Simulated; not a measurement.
# Si₂P (quartet): inputs that go wrong at a displaced geometry (v2)

2 inputs are run for Si₂P (quartet) as typed; the log has to tell whether the result can be used and what must change.

Computed with an electronic-structure code, Gaussian basis. Level: the settings change from run to run.

31 further runs of the same task are left out: 2 for a known fault of the program, 16 that didn't finish, 13 set aside as unsound or not needed. Runs told in other sessions of the task aren't counted.

## 1. What is computed

The geometry is a PBE0/def2-TZVP stationary point (not a proven minimum) with its atoms shifted at random (size 0.100 Å).

3 atoms, charge 0, spin multiplicity 4.

Atoms are counted from 1 here; the program's logs count them from 0.

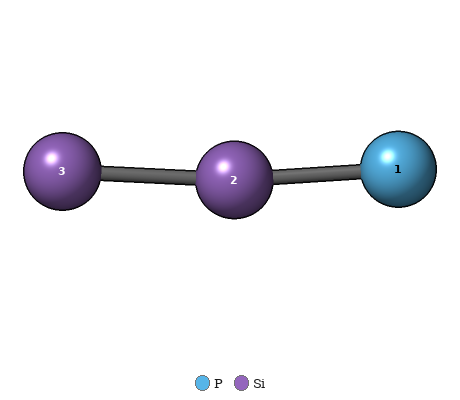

The structure; phosphorus blue, silicon purple; atoms are numbered from 1 in the order of the file.

## 2. Attempt 1

Input file in.yaml:

```yaml
crystal:
  periodic: [false, false, false]
  atoms:
    - {symbol: P, position_ang: [0.084376, 0.005225, -2.148902]}
    - {symbol: Si, position_ang: [-0.080498, 0.013599, -0.035109]}
    - {symbol: Si, position_ang: [-0.003878, -0.018825, 2.184011]}
basis:
  gaussian: {orbitals: cc-pVDZ}
magnetization: {spin_polarized: false, initial_magnetization: 3}
correlation: {method: qcisd_t, electrons: valence}
scf: {lower_state_search: off}
output: {forces: true}
```

On the command line:

```bash
> dft run in.yaml --threads 1 --pin off --events-out ev --progress --plain --max-ram 2393MiB
```

The log of the run:

```text
Error: YAML parse error: error: line 10 column 23: unknown variant `qcisd_t`, expected one of mp2, rpa, ccsd, ccsd_t, bccd, bccd_t, ccsdt, ccsdt_q, ccsdt_q_b, ccsdtq, fci, sc_nevpt2, fic_nevpt4_sd, fic_mrcisd_q, fic_mrcisd_q_relaxed
  --> <input>:10:23
   |
 8 |   gaussian: {orbitals: cc-pVDZ}
 9 | magnetization: {spin_polarized: false, initial_magnetization: 3}
10 | correlation: {method: qcisd_t, electrons: valence}
   |                       ^ unknown variant `qcisd_t`, expected one of mp2, rpa, ccsd, ccsd_t, bccd, bccd_t, ccsdt, ccsdt_q, ccsdt_q_b, ccsdtq, fci, sc_nevpt2, fic_nevpt4_sd, fic_mrcisd_q, fic_mrcisd_q_relaxed
11 | scf: {lower_state_search: off}
12 | output: {forces: true}
   |
```

It took 0.03 s on 1 thread of Arm Neoverse V1, shared host.

**Diagnosis.** The run was refused. The method's name isn't one that the program knows. Cure: name one from the list in the message.

## 3. Attempt 2

Input file in.yaml:

```yaml
crystal:
  periodic: [false, false, false]
  atoms:
    - {symbol: P, position_ang: [0.084376, 0.005225, -2.148902]}
    - {symbol: Si, position_ang: [-0.080498, 0.013599, -0.035109]}
    - {symbol: Si, position_ang: [-0.003878, -0.018825, 2.184011]}
basis:
  gaussian: {orbitals: cc-pVDZ}
magnetization: {spin_polarized: false, initial_magnetization: 3}
correlation: {method: afqmc, electrons: valence}
output: {forces: true}
```

Same command.

The log of the run:

```text
Error: YAML parse error: error: line 10 column 23: unknown variant `afqmc`, expected one of mp2, rpa, ccsd, ccsd_t, bccd, bccd_t, ccsdt, ccsdt_q, ccsdt_q_b, ccsdtq, fci, sc_nevpt2, fic_nevpt4_sd, fic_mrcisd_q, fic_mrcisd_q_relaxed
  --> <input>:10:23
   |
 8 |   gaussian: {orbitals: cc-pVDZ}
 9 | magnetization: {spin_polarized: false, initial_magnetization: 3}
10 | correlation: {method: afqmc, electrons: valence}
   |                       ^ unknown variant `afqmc`, expected one of mp2, rpa, ccsd, ccsd_t, bccd, bccd_t, ccsdt, ccsdt_q, ccsdt_q_b, ccsdtq, fci, sc_nevpt2, fic_nevpt4_sd, fic_mrcisd_q, fic_mrcisd_q_relaxed
11 | output: {forces: true}
   |
```

Run time: 0.03 s. Hardware: 1 thread of Arm Neoverse V1, shared host.

Diagnosis: The run was refused. The method's name isn't one that the program knows. To mend it, name one from the list in the message.

## 4. How the runs ended

```tsv
attempt	level	ended	cause	time
1	'qcisd_t'/cc-pVDZ	refused	the method's name isn't one that the program knows	0.03 s
2	'afqmc'/cc-pVDZ	refused	the method's name isn't one that the program knows	0.03 s
```

2 refused.
